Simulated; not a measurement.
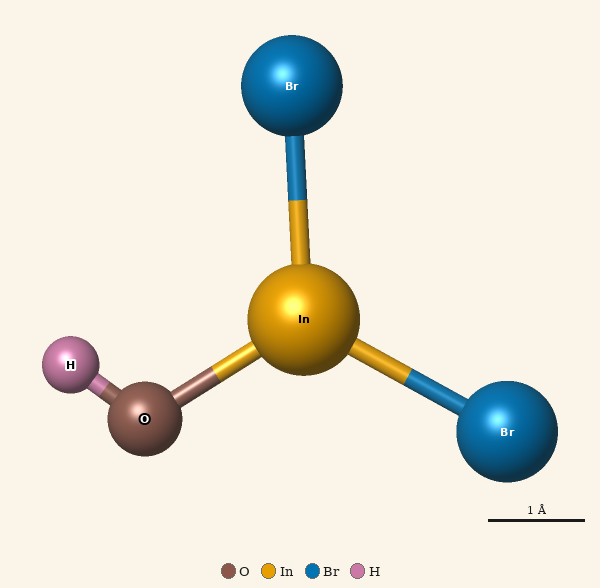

The structure as given in the input (ball-and-stick view, seen on its broad side). Sticks mark near contacts. Bond lengths as drawn: Br–In 2.43 to 2.45 Å, H–O 0.96 Å and In–O 1.96 Å.

# Run report: InHBr2O, molecular dynamics

- system: InHBr2O, SMILES [OH][In]([Br])[Br]
- method: RKS PBE, rpa/def2-SVP

The geometry comes from this level: PBE0-D4/def2-TZVP.

Input file:
```yaml
crystal:
  periodic: [false, false, false]
  atoms:
    - {symbol: O, position_ang: [-0.236193, 1.558027, -0.040815]}
    - {symbol: In, position_ang: [-0.118032, -0.400281, -0.123998]}
    - {symbol: Br, position_ang: [1.736777, -1.535137, 1.001007]}
    - {symbol: Br, position_ang: [-1.820545, -1.634214, -1.343238]}
    - {symbol: H, position_ang: [0.487894, 1.937903, 0.465545]}
basis:
  gaussian: {orbitals: def2-SVP}
hamiltonian: {xc: {name: PBE}}
correlation: {method: rpa}
md: {timestep: 1 fs, n_steps: 50, ensemble: nvt_nose_hoover, temperature: 700, initial_velocities: maxwell_boltzmann, seed: 905}
```

Machine: 4 threads of Arm Neoverse V2, 23 GiB of memory available, shared host.

Command:
```bash
dft run in.yaml --threads 4 --pin off --events-out ev --progress --plain --max-ram 10444MiB
```

The program's output:
```
Error: forces are implemented only for Hartree–Fock and Kohn–Sham states of molecules, for MP2, coupled cluster and FCI on these and for active spaces without a correction or with SC-NEVPT2: ask for no forces
```

What the run reported:

| quantity | value |
| --- | --- |
| outcome | refused by the program |

The program refused the input: “forces are implemented only for Hartree–Fock and Kohn–Sham states of molecules, for MP2, coupled cluster and FCI on these and for active spaces without a correction or with SC-NEVPT2: ask for no forces”

Run time: the run behind this (5 atoms in its input) lasted 0.05 s of wall time on 4 threads of Arm Neoverse V1. The machine was shared, so the time is rough. The program was a development build.
